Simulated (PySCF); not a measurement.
# NMR shielding calculation, with input and output: C$_{3}$H$_{8}$ClF$_{3}$Si$_{3}$

C$_{3}$H$_{8}$ClF$_{3}$Si$_{3}$, SMILES C=C[Si@@H](F)[Si@](C)(F)[Si@H](F)Cl, computed with GIAO LC-wPBE/cc-pVDZ NMR shielding, non-relativistic, gas phase (PySCF 2.14.0).

The geometry comes from this level: GFN2-xTB. Figures and captions count atoms from 1; the log counts them from 0 in places.

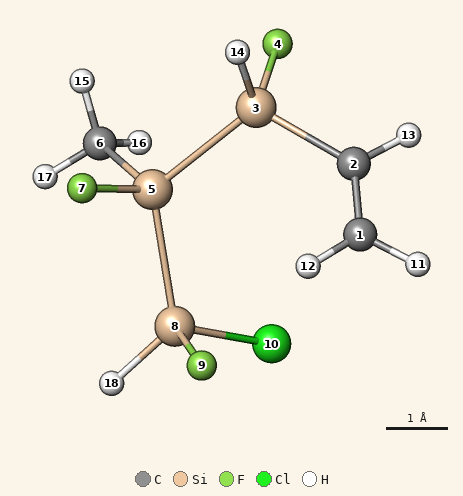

The input geometry (ball-and-stick view, seen at a tilt; atoms are numbered from 1 in the order of the input). Bond lengths as drawn: Cl–Si 2.02 Å, C–C 1.33 Å, C–H 1.08 to 1.09 Å, C–Si 1.88 to 1.91 Å, F–Si 1.62 to 1.64 Å, H–Si 1.46 Å and Si–Si 2.32 to 2.33 Å.

## Results in brief

| quantity | value |
| --- | --- |
| outcome | converged |
| total energy | −1746.894535 hartree |
| HOMO | −10.39 eV |
| LUMO | 0.80 eV |
| dipole moment | 0.84 D |
| isotropic shielding, C | 61.0 to 201.1 ppm |
| isotropic shielding, Si | 372.0 to 399.5 ppm |
| isotropic shielding, F | 362.1 to 422.6 ppm |
| isotropic shielding, Cl | 928.0 ppm |
| isotropic shielding, H | 25.1 to 31.8 ppm |
| hardware | 1 CPU thread, shared host |
| wall time | 77 s |
| peak memory | 1.1 GiB |

## Input
```
{"job": {"xc": "LC-wPBE", "basis": "cc-pVDZ", "kind": "nmr", "pop": false}, "charge": 0, "multiplicity": 1}
C      2.301709    -1.692863     0.023562
C      2.445407    -0.376120    -0.017950
Si     1.300607     0.869175     0.805145
F      1.611039     2.272968     0.046498
Si    -0.958587     0.435929     0.442331
C     -1.920540     1.981481    -0.120602
F     -1.576608     0.119783     1.923339
Si    -1.615579    -1.375614    -0.842437
F     -1.010036    -2.694984    -0.124671
Cl    -0.735328    -1.343406    -2.660730
H      2.988761    -2.365020    -0.466875
H      1.489302    -2.164333     0.552755
H      3.285619     0.032548    -0.567253
H      1.739541     1.173665     2.169005
H     -1.720647     2.818601     0.542740
H     -1.635568     2.288265    -1.122320
H     -2.995150     1.813579    -0.116515
H     -3.002703    -1.787337    -1.023379
```

The first line tells a small driver script what to run in PySCF; the rest is the geometry in Å.

Run as:
```bash
OMP_NUM_THREADS=1 python <driver script> task.json out
```

## What the program printed
```
coarse grid: 17976 points
cycle   1  E = -1746.6259474239  dE =  1.127e+00  |g| = 1.020e+00  |ddm| = 7.325e+00
cycle   2  E = -1746.6270144297  dE = -1.067e-03  |g| = 1.166e+00  |ddm| = 3.610e+00
cycle   3  E = -1746.8442001150  dE = -2.172e-01  |g| = 7.261e-02  |ddm| = 1.552e+00
cycle   4  E = -1746.8457253495  dE = -1.525e-03  |g| = 3.053e-02  |ddm| = 1.898e-01
cycle   5  E = -1746.8460175000  dE = -2.922e-04  |g| = 7.692e-03  |ddm| = 9.417e-02
cycle   6  E = -1746.8460307064  dE = -1.321e-05  |g| = 3.058e-03  |ddm| = 1.853e-02
cycle   7  E = -1746.8460312033  dE = -4.969e-07  |g| = 7.909e-04  |ddm| = 6.131e-03
final grid: 158936 points
cycle   8  E = -1746.8945149125  dE = -4.577e-05  |g| = 1.020e-02  |ddm| = 6.192e-02
cycle   9  E = -1746.8945165444  dE = -1.632e-06  |g| = 1.086e-02  |ddm| = 2.654e-02
cycle  10  E = -1746.8945344695  dE = -1.793e-05  |g| = 6.596e-04  |ddm| = 1.315e-02
cycle  11  E = -1746.8945346089  dE = -1.394e-07  |g| = 2.266e-04  |ddm| = 1.827e-03
cycle  12  E = -1746.8945346267  dE = -1.785e-08  |g| = 4.936e-05  |ddm| = 5.920e-04
cycle  13  E = -1746.8945346276  dE = -9.068e-10  |g| = 2.266e-05  |ddm| = 1.281e-04
```

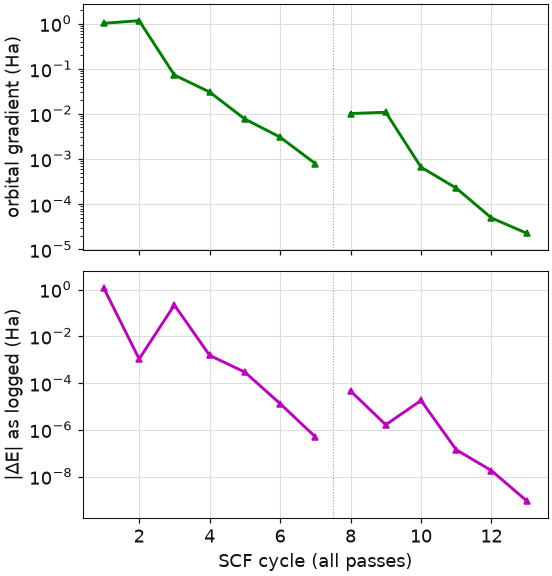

Convergence of the self-consistent field: orbital gradient and size of the energy change against the SCF cycle. The dotted line marks the change from a coarse to the final integration grid. The first 7 cycles use a coarse grid, the final grid takes over at cycle 8, and the field converges after 13 cycles in all.

```
converged SCF energy = -1746.8945346276

GIAO shielding tensors (ppm)
atom      isotropic    diamagn.    paramagn.     s11        s22        s33       span
  0 C       61.015     256.715    -195.700    -67.286     57.132    193.200    260.486
  1 C       66.051     255.714    -189.662    -46.266     63.907    180.514    226.779
  2 Si     399.467     885.680    -486.213    343.385    379.658    475.359    131.974
  3 F      414.881     466.353     -51.472    372.214    415.180    457.248     85.034
  4 Si     371.971     885.454    -513.483    311.988    349.439    454.485    142.497
  5 C      201.054     247.884     -46.829    184.327    205.418    213.418     29.091
  6 F      422.570     466.416     -43.846    364.804    440.469    462.435     97.631
  7 Si     391.197     883.089    -491.892    348.605    393.837    431.150     82.545
  8 F      362.086     468.750    -106.664    309.741    343.747    432.769    123.027
  9 Cl     927.996    1150.953    -222.957    764.556    967.749   1051.682    287.126
 10 H       25.057      28.588      -3.530     21.295     26.006     27.871      6.576
 11 H       25.219      35.891     -10.672     20.193     27.230     28.235      8.042
 12 H       25.175      29.720      -4.545     22.592     25.763     27.169      4.577
 13 H       26.023      30.343      -4.320     22.807     24.565     30.697      7.890
 14 H       30.872      29.618       1.254     26.521     28.614     37.480     10.959
 15 H       31.824      31.498       0.327     28.116     29.288     38.068      9.952
 16 H       31.150      29.028       2.122     27.018     28.635     37.798     10.780
 17 H       25.943      28.753      -2.810     22.765     23.106     31.960      9.195
```

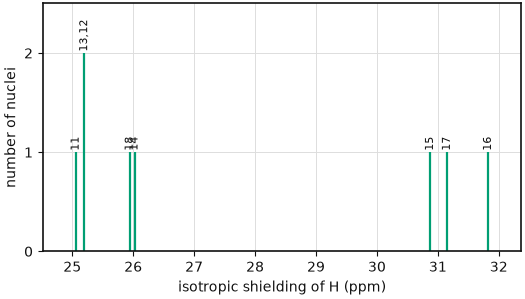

Isotropic shieldings of the hydrogen nuclei in this fixed geometry, labelled by atom number; shielding grows to the right, so chemical shift grows to the left. The least shielded is H11 (25.1 ppm), the most shielded H16 (31.8 ppm).

Hardware: one thread of Arm Neoverse V1. The machine was shared with other jobs.
